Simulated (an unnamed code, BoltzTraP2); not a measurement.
# Band extrema and thermoelectric coefficients of MgH2 (invented, CdI2 type)

How do electrons and holes move in MgH2 (invented, CdI2 type)? Find the band edges, their curvature and the transport coefficients against doping.

Calculated with the unnamed code; DFT LDA, scalar-relativistic, plane waves, PAW.

### 1. The starting structure

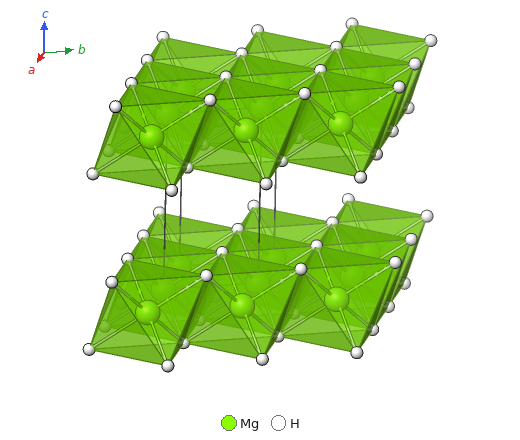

Start, viewed slightly off an axis; magnesium green, hydrogen white. 2×2×1 cells are drawn. Some periodic images of atoms are drawn too.

### 2. A first look on a coarse mesh

A coarse mesh with broad smearing shows cheaply whether there is a gap and how far the cell is from rest. The later settings follow from it.

input.yaml reads:

```yaml
crystal:
  lattice:
    - [2.998133, 0.0, 0.0]
    - [-1.499066, 2.596459, 0.0]
    - [0.0, 0.0, 5.34797]
  atoms:
    - { symbol: Mg, position: [0.0, 0.0, 0.0] }
    - { symbol: H, position: [0.333333, 0.666667, 0.228869] }
    - { symbol: H, position: [0.666667, 0.333333, 0.771131] }
kpoints:
  mp_grid: { grid: [9, 9, 4] }
hamiltonian:
  xc: lda
scf:
  occupations: { method: gaussian, width: 0.1 }
output:
  forces: true
  stress: true
  eigenvalues: true
```

Started as:

```
$ dft run input.yaml --threads 2 --pin off --max-ram 5120MiB --backend cpu --events-out ev --progress --plain --runs-dir out
```

Numbers of over 12 decimals in the logs are rounded to 6 here.

The log of the run:

```text
Warning: the atoms were moved onto the symmetric positions of the space group found under crystal.symmetry.tolerance 1.0e-5 (fractional; no operation is sought that the atoms, as they stand in a round, miss by more than twice it, and no atom is moved by as much as it), and the run uses the moved positions. Before a round's move an operation carried an atom to 3.00e-6 Å from where it should land, the largest such dist [...]
Engine: dft, aarch64-unknown-linux-gnu
Pseudopotentials: kind: paw
Pseudopotential: Mg, paw, valence charge 10, recommended cutoff 420 eV (normal), Mg.paw
Pseudopotential: H, paw, valence charge 1, recommended cutoff 420 eV (normal), H.paw
Functional definition: SPW92
  exchange = slater_x
  correlation = pw_c
Crystal: 3 atoms, lattice volume = 41.631 Å³
Basis set: ecut = 420 eV, 785 PW (Γ)
Bands: 10, of which v1, the nominal top of the filled ones, is band 6 counted from 1 (5 counted from 0)
Symmetry: 12 space group operations
Space group: P-3m1 (ITA 164), of the structure as read, at distance tolerance 3.5e-5 Å
k-points: 43 of 324
Non-local potential: Mg, projectors of the file, l = 0: 3, l = 1: 2, l = 2: 1
Non-local potential: H, projectors of the file, l = 0: 2, l = 1: 1
PAW form: soft (Blöchl's): semilocal exchange-correlation on the pseudo side does not see the compensation charge
PAW frozen core: Mg, regenerated for the run's functional, and the local potential with it (the file was generated under x = pbe(κ = 0.804, μ = 0.219515), c = pbe(β = 0.066725))
PAW one-centre angular grid: Mg, 110 points (default); XC on 64 Gauss nodes
PAW one-centre angular grid: H, 110 points (default); XC on 64 Gauss nodes
Initial density: superposition of atomic densities (neutral atoms: chi_scale 0, normalization atom), corrected by the library's trained network
Initial wavefunctions: pseudopotential atomic-orbital guess
Functional: x = slater, c = lda
SCF iter   1: F=—  HF=-1932.891280 eV  |F-HF|=—  |Δ(HF+E_count)|=         —  Δρ=9.78e-3  dr2=2.91e-2  ethr=1.77e-3  ⟨swp⟩=5.3  Hψ=2766  notcnv=0
preconditioner: auto → none  [insulator: Δε(μ)=3.706 eV  Ē_g=9.648 eV  σ=0.100 eV  W_gap=1.00  n_scr=2 (ndim 8)  ℏωp=11.5 eV  f_vac=0.160  D(μ)=0.00/eV (n_scr^D=0)  ε∞_Penn≈2.4]
SCF iter   2: F=—  HF=-1932.878458 eV  |F-HF|=—  |Δ(HF+E_count)|=   1.28e-2  Δρ=3.01e-3  dr2=2.62e-3  ethr=2.43e-4  ⟨swp⟩=1.1  Hψ=779  notcnv=0
SCF iter   3: F=—  HF=-1932.877301 eV  |F-HF|=—  |Δ(HF+E_count)|=   1.16e-3  Δρ=1.91e-4  dr2=2.12e-5  ethr=2.18e-5  ⟨swp⟩=3.0  Hψ=689  notcnv=0
SCF iter   4: F=—  HF=-1932.877300 eV  |F-HF|=—  |Δ(HF+E_count)|=   4.28e-7  Δρ=7.00e-5  dr2=2.95e-6  ethr=1.77e-7  ⟨swp⟩=3.0  Hψ=651  notcnv=0
iter 5 did not close the SCF: its close was put off for the readings that it lacked (scf_convergence_deferred on its scf_iter line)
SCF iter   5: F=-1932.877299 eV  HF=-1932.877299 eV  |F-HF|=9.89e-9  |Δ(HF+E_count)|=   1.31e-6  Δρ=1.56e-5  dr2=5.85e-8  ethr=2.46e-8  ⟨swp⟩=2.7  Hψ=640  notcnv=0
SCF iter   6: F=-1932.877299 eV  HF=-1932.877299 eV  |F-HF|=9.01e-9  |Δ(HF+E_count)|=   2.19e-8  Δρ=4.13e-6  dr2=1.30e-8  ethr=4.87e-10  ⟨swp⟩=2.0  Hψ=1555  notcnv=0
SCF 1 converged in 6 iterations: F = -1932.877299 eV  dr2 = 1.30e-8
  greatest PAW one-centre occupation: 1.000 electrons in one spin orbital (limit 2), on the Mg atom at site 0 (counted from 0), in its partial waves of l = 0
SCF converged after 6 iterations
Free energy (F): -1932.877299 eV
Harris-Foulkes:  -1932.877299 eV  (|F-HF|=9.01e-9)
Internal energy: -1932.877299 eV  (E = F + TS)
E sigma→0 (E₀):  -1932.877299 eV
Fermi energy:    1.399976 eV
--- Per-component energies (eV) ---
  E_band       = -403.865973
  E_kinetic    = 100.112889
  E_local      = -2045.968112  (includes V_loc(G=0)·N_el)
  E_nonlocal   = 98.413922
  E_hartree    = 766.061518
  E_xc         = -45.129162
  E_vxc        = -58.758383  (∫ρ·V_xc dr)
  E_paw        = -272.072104  (= ΣΔE_a)
  E_vpaw       = -29.784985  (= ΣTr[D̂ρ^β])
  E_aug_tail   = -0.002163  (compensation charges beyond the density's cutoff)
  E_ewald      = -534.444567
  E_core_change = 0.150479  (= ΣΔE_core)
  E_smearing   = -0.000000  (= −TS)
  E_closure    = 0.000000  (closes the sum)
  Σ components = -1932.877299   (vs F -1932.877299, Δ=0.00e0)
--- Forces (eV/Å), atoms counted from 1 ---
  atom   1  Mg     0.00000000    -0.00000000     0.00000000
  atom   2  H     -0.00000000     0.00000000    -1.05467574
  atom   3  H      0.00000000    -0.00000000     1.05467574
  max |Σ_I F_I| component: 2.17e-19 eV/Å
--- Stress (GPa, compression-positive) ---
       -3.679104       0.000000      -0.000000
        0.000000      -3.679104       0.000000
       -0.000000       0.000000     -10.904298
  P = ⅓ Tr σ = -6.0875 GPa (-60.875 kbar)
--- Band table (eV; the first three rows and the last of 43) ---
  k-point 0: bands = ["-73.7687", "-41.1869", "-41.1721", "-41.1721", "-6.0236", "-2.1425", "3.3977", "12.2544", "12.9763", "14.6003"]
  k-point 1: bands = ["-73.7687", "-41.1869", "-41.1721", "-41.1721", "-5.9000", "-2.6116", "4.5436", "10.4987", "13.1781", "14.6432"]
  k-point 2: bands = ["-73.7687", "-41.1870", "-41.1721", "-41.1721", "-5.7530", "-3.0404", "6.6285", "7.9285", "13.3355", "14.3239"]
  k-point 42: bands = ["-73.7630", "-41.2072", "-41.2072", "-41.1792", "-0.9346", "-0.9346", "4.7524", "5.0316", "5.0316", "6.8080"]
```

Elapsed: 0.55 s, on 2 threads of Arm Neoverse V2, shared host; peak memory 0.25 GiB.

A gap read on the k-mesh alone can miss the band edges.

Numbers from this step:

* free energy: -1932.8773 eV
* pressure: -6.088 GPa
* energy per atom: -644.2924 eV
* volume per atom: 13.88 Å³
* VBM k: 0.2222, 0.2222, 0
* CBM k: 0, 0.4444, -0.5
* gap on the ground-state mesh: 3.825 eV
* direct gap on the ground-state mesh: 4.241 eV

Force by atom:

```
atom  x (eV/Å)  y (eV/Å)  z (eV/Å)  size
 Mg1      0.00      0.00      0.00  0.00
  H2      0.00      0.00     -1.05  1.05
  H3      0.00      0.00      1.05  1.05
```

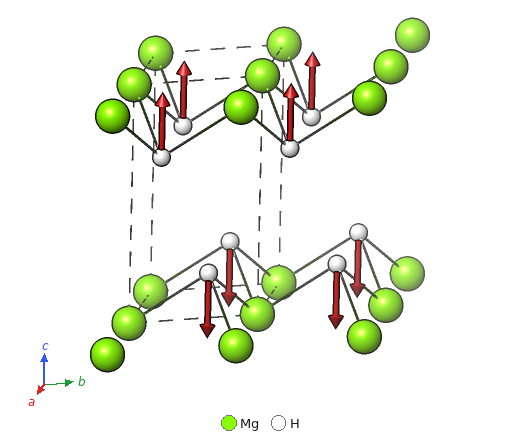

Force as arrows, the longest 1.05 eV/Å. Bonds to atoms that aren't drawn are left out. 2×2×1 cells are drawn. Some periodic images of atoms are drawn too.

The cell starts stretched (-6.1 GPa), and the mesh shows a gap of 3.82 eV.

### 3. Rough relaxation

The start is far from rest, so a rough relaxation on the coarse mesh comes first.

input.yaml, as its differences from that of step 2:

```diff
@@ -19 +19,6 @@
   eigenvalues: true
+relax:
+  adjacent_minimum: "off"
+  f_tol: 0.05
+  max_steps: 80
+  cell: { stress_tol: 0.5 }
```

The log of the run:

```text
[...]
Crystal: 3 atoms, lattice volume = 41.631 Å³
Basis set: ecut = 420 eV, 785 PW (Γ)
Bands: 10, of which v1, the nominal top of the filled ones, is band 6 counted from 1 (5 counted from 0)
Symmetry: 12 space group operations
[...]
k-points: 43 of 324
[...]
SCF iter   1: F=—  HF=-1932.891280 eV  |F-HF|=—  |Δ(HF+E_count)|=         —  Δρ=9.78e-3  dr2=2.91e-2  ethr=1.77e-3  ⟨swp⟩=5.3  Hψ=2766  notcnv=0
[...]
SCF iter   6: F=-1932.877299 eV  HF=-1932.877299 eV  |F-HF|=9.02e-9  |Δ(HF+E_count)|=   2.19e-8  Δρ=4.13e-6  dr2=1.30e-8  ethr=4.87e-10  ⟨swp⟩=2.0  Hψ=1554  notcnv=0
SCF 1 converged in 6 iterations: F = -1932.877299 eV  dr2 = 1.30e-8
[...]
relax step   1: F+E_penalty+E_count = -1932.87729877 eV  Δ(F+E_penalty+E_count) = +0.000e0 eV  max|allowed force component| = 1.055e0 eV/Å  Δτ_max = 0.0000 Å  P = -6.088 GPa  Ω = 41.631 Å³  (6 SCF iters, dr2 threshold 1.00e-7 eV, accepted)
Crystal: 3 atoms, lattice volume = 39.589 Å³
Basis set: ecut = 420 eV, 749 PW (Γ)
[...]
iter 1 solved again at ethr=9.18e-4 eV; its pass at ethr=3.10e-3 eV (dr2=1.10e-1 eV) is discarded
[...]
SCF iter   5: F=-1933.203531 eV  HF=-1933.203531 eV  |F-HF|=1.21e-8  |Δ(HF+E_count)|=   1.69e-6  Δρ=9.18e-6  dr2=2.34e-8  ethr=2.50e-9  ⟨swp⟩=7.1  Hψ=2360  notcnv=0
SCF 2 converged in 5 iterations: F = -1933.203531 eV  dr2 = 2.34e-8
[...]
relax step   2: F+E_penalty+E_count = -1933.20353068 eV  Δ(F+E_penalty+E_count) = -3.262e-1 eV  max|allowed force component| = 2.362e-1 eV/Å  Δτ_max = 0.1949 Å  P = -1.768 GPa  Ω = 39.589 Å³  energy of the carried Pulay correction = +9.936e-4 eV  (5 SCF iters, dr2 threshold 3.00e-7 eV, accepted)
Crystal: 3 atoms, lattice volume = 38.375 Å³
Basis set: ecut = 420 eV, 737 PW (Γ)
[...]
SCF iter   5: F=-1933.221642 eV  HF=-1933.221642 eV  |F-HF|=7.12e-11  |Δ(HF+E_count)|=   1.88e-7  Δρ=3.36e-6  dr2=2.41e-9  ethr=2.50e-9  ⟨swp⟩=5.8  Hψ=2024  notcnv=0
SCF 3 converged in 5 iterations: F = -1933.221642 eV  dr2 = 2.41e-9
relax step   3: F+E_penalty+E_count = -1933.22164160 eV  Δ(F+E_penalty+E_count) = -1.811e-2 eV  max|allowed force component| = 2.122e-2 eV/Å  Δτ_max = 0.0444 Å  P = +0.147 GPa  Ω = 38.375 Å³  energy of the carried Pulay correction = +1.608e-3 eV  (5 SCF iters, dr2 threshold 3.00e-7 eV, accepted)
[...]
relax step   4: F+E_penalty+E_count = -1933.22497188 eV  Δ(F+E_penalty+E_count) = -3.330e-3 eV  max|allowed force component| = 2.022e-2 eV/Å  Δτ_max = 0.0137 Å  P = -0.081 GPa  Ω = 37.963 Å³  energy of the carried Pulay correction = +1.821e-3 eV  (4 SCF iters, dr2 threshold 3.00e-7 eV, accepted)
[...]
relax step   5: F+E_penalty+E_count = -1933.23549169 eV  Δ(F+E_penalty+E_count) = -1.052e-2 eV  max|allowed force component| = 3.514e-2 eV/Å  Δτ_max = 0.0495 Å  P = -0.250 GPa  Ω = 36.169 Å³  energy of the carried Pulay correction = +2.774e-3 eV  (5 SCF iters, dr2 threshold 3.00e-7 eV, accepted)
[...]
relax step   6: F+E_penalty+E_count = -1933.24577314 eV  Δ(F+E_penalty+E_count) = -1.028e-2 eV  max|allowed force component| = 4.628e-2 eV/Å  Δτ_max = 0.0598 Å  P = -0.125 GPa  Ω = 34.132 Å³  energy of the carried Pulay correction = +3.911e-3 eV  (5 SCF iters, dr2 threshold 3.00e-7 eV, accepted)
[...]
relax step   7: F+E_penalty+E_count = -1933.25132114 eV  Δ(F+E_penalty+E_count) = -5.548e-3 eV  max|allowed force component| = 3.786e-2 eV/Å  Δτ_max = 0.0706 Å  P = +0.158 GPa  Ω = 32.067 Å³  energy of the carried Pulay correction = +5.129e-3 eV  (6 SCF iters, accepted)
[...]
SCF iter   4: F=-1933.249297 eV  HF=-1933.249297 eV  |F-HF|=7.73e-12  |Δ(HF+E_count)|=   2.82e-9  Δρ=2.61e-7  dr2=1.52e-11  ethr=1.77e-11  ⟨swp⟩=2.0  Hψ=1425  notcnv=0
SCF 8 converged in 4 iterations: F = -1933.249297 eV  dr2 = 1.52e-11
relax step   8: F+E_penalty+E_count = -1933.24929689 eV  Δ(F+E_penalty+E_count) = +2.024e-3 eV  max|allowed force component| = 3.748e-2 eV/Å  Δτ_max = 0.0000 Å  P = +0.097 GPa  Ω = 32.067 Å³  stress off target by 3.08e-1 GPa  SCF on the basis re-selected at this cell (its energy is not comparable with the rows above)  (4 SCF iters)
basis re-selected at this cell: Δ(F+E_penalty+E_count) = +2.024e-3 eV, ΔP = -0.061 GPa vs the last step (what re-selecting the basis moved, of the pressure what is left beyond the Pulay correction that the steps carried, after the strain that the cell walked since its last selection, with what the two solves' SCF thresholds leave and, on support functions, any second-order correction that the steps lacked; it is no measure of the basis error at this ecutwfc). The dense FFT grid was sized anew with the basis: this SCF ran on 20×20×30 points, the steps before it on 24×24×36, so part of this shift can come from that change (see relax.cell in the input reference). [rest of the remark cut]
SCF converged after 4 iterations
Free energy (F): -1933.249297 eV
[...]
Internal energy: -1933.249297 eV  (E = F + TS)
E sigma→0 (E₀):  -1933.249297 eV
Fermi energy:    3.303016 eV
[...]
--- Forces (eV/Å), atoms counted from 1 ---
  atom   1  Mg     0.00000000     0.00000000     0.00000000
  atom   2  H      0.00000000    -0.00000000     0.03748220
  atom   3  H     -0.00000000     0.00000000    -0.03748220
  max |Σ_I F_I| component: 1.39e-17 eV/Å
--- Stress (GPa, compression-positive) ---
       -0.008588      -0.000000      -0.000000
       -0.000000      -0.008588       0.000000
       -0.000000       0.000000       0.308319
  P = ⅓ Tr σ = 0.0970 GPa (0.970 kbar)
--- Band table (eV; the first three rows and the last of 43) ---
[...]
--- Relaxed structure (7 steps of the walk, 7 accepted, 1 SCFs on fresh bases) ---
  F+E_penalty+E_count = -1933.24929689 eV   max|allowed force component| = 3.748e-2 eV/Å   (the final SCF, on the basis selected at the relaxed cell)
  cell:  # Å, volume = 32.0669 Å³
    - [2.971308, -2.860922674560745e-7, -3.7399885831704684e-17]
    - [-1.485654, 2.573228, 3.739988583170466e-17]
    - [-6.67126740149151e-17, 3.851658886544206e-17, 4.194031]
  atoms:
    - { symbol: Mg, position: [0, 0, 8.64987886856412e-19] }
    - { symbol: H, position: [0.333333, 0.666667, 0.220307] }
    - { symbol: H, position: [0.666667, 0.333333, 0.779693] }
```

It took 4.5 s on 2 threads; peak memory 0.28 GiB; 8.4 s of CPU time.

The steps of the relaxation:

```csv
step,energy less that of the first step (eV),largest force component (eV/Å),pressure (GPa),volume (Å³)
1,0.0000,1.0547,-6.09,41.63
2,-0.3262,0.2362,-1.77,39.59
3,-0.3443,0.0212,0.15,38.38
4,-0.3477,0.0202,-0.08,37.96
5,-0.3582,0.0351,-0.25,36.17
6,-0.3685,0.0463,-0.12,34.13
7,-0.3740,0.0379,0.16,32.07
8*,-0.3720,0.0375,0.10,32.07
```

Relaxation steps marked * repeat the geometry before them on a plane-wave basis chosen anew for their cell, so energy and pressure can jump there.

Forces are held to the 12 operations that the run works with; a distortion that breaks them can't arise in this run.

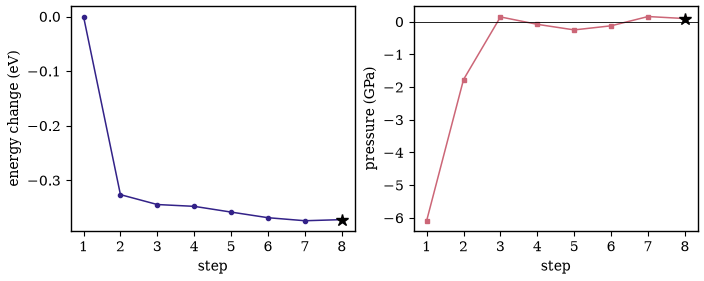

Energy and pressure along the relaxation. Stars mark steps on a basis chosen anew.

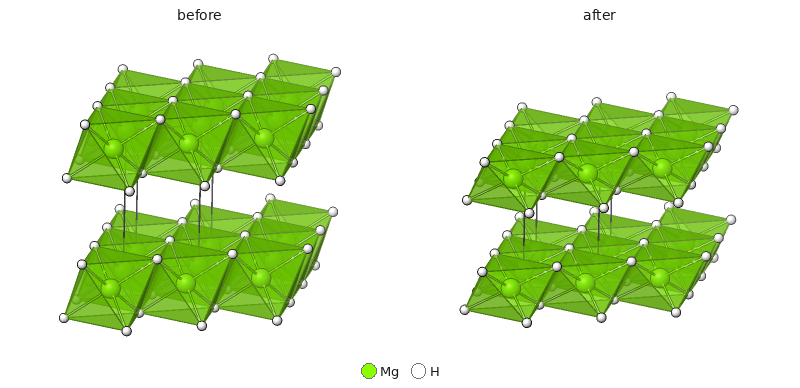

The structure before and after the relaxation, drawn at the same scale.

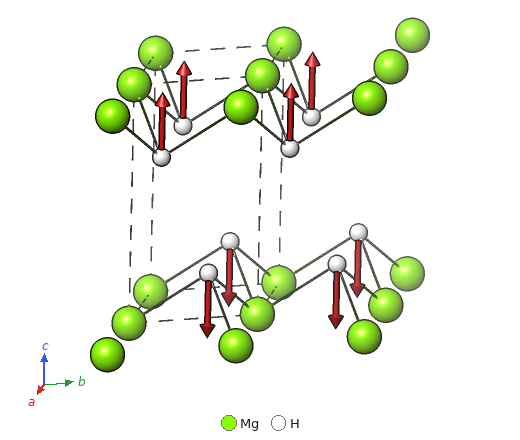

Displacements in the relaxation, exaggerated, measured against the changing cell; the longest in the cell stands for 0.04 Å. Bonds to atoms that aren't drawn are left out. 2×2×1 cells are drawn. Some periodic images of atoms are drawn too.

| cell as run | before | after | change |
| --- | --- | --- | --- |
| a (Å) | 2.998 | 2.971 | -0.9 % |
| b (Å) | 2.998 | 2.971 | -0.9 % |
| c (Å) | 5.348 | 4.194 | -21.6 % |
| volume (Å³/atom) | 13.88 | 10.69 | -23.0 % |

The atoms that moved most (Å, as changes of fractional coordinates times the final cell):

| atom | dx | dy | dz | length |
| --- | --- | --- | --- | --- |
| H3 | 0.000 | 0.000 | 0.036 | 0.036 |
| H2 | 0.000 | 0.000 | -0.036 | 0.036 |

The relaxed structure:

```xyz
3
Lattice="2.9713 0.0000 0.0000 -1.4857 2.5732 0.0000 0.0000 0.0000 4.1940" Properties=species:S:1:pos:R:3 pbc="T T T"
Mg    0.0000    0.0000    0.0000
H     0.0000    1.7155    0.9240
H     1.4857    0.8577    3.2701
```

Numbers from this step:

```
free energy                         : -1933.2493 eV
pressure                            : 0.09705 GPa
energy per atom                     : -644.4164 eV
volume per atom                     : 10.69 Å³
VBM k                               : 0.1111, 0.2222, 0
gap on the ground-state mesh        : 3.662 eV
direct gap on the ground-state mesh : 4.658 eV
```

The relaxation ends with a largest force component of 0.037 eV/Å and a pressure of 0.10 GPa.

(Part 1 of 3 ends here.)

[Launcher and loader lines and one remark on files are left out of these logs.]

[Logs are printed without paths, hosts, clocks, repeated set-up lines and the standing remarks that a program may print on its own settings, such as how far it seeks lower states.]

[Hosts, paths, dates, database ids (printed as entryN), source tags and the programs' standing remarks are cut or masked in the printed files.]
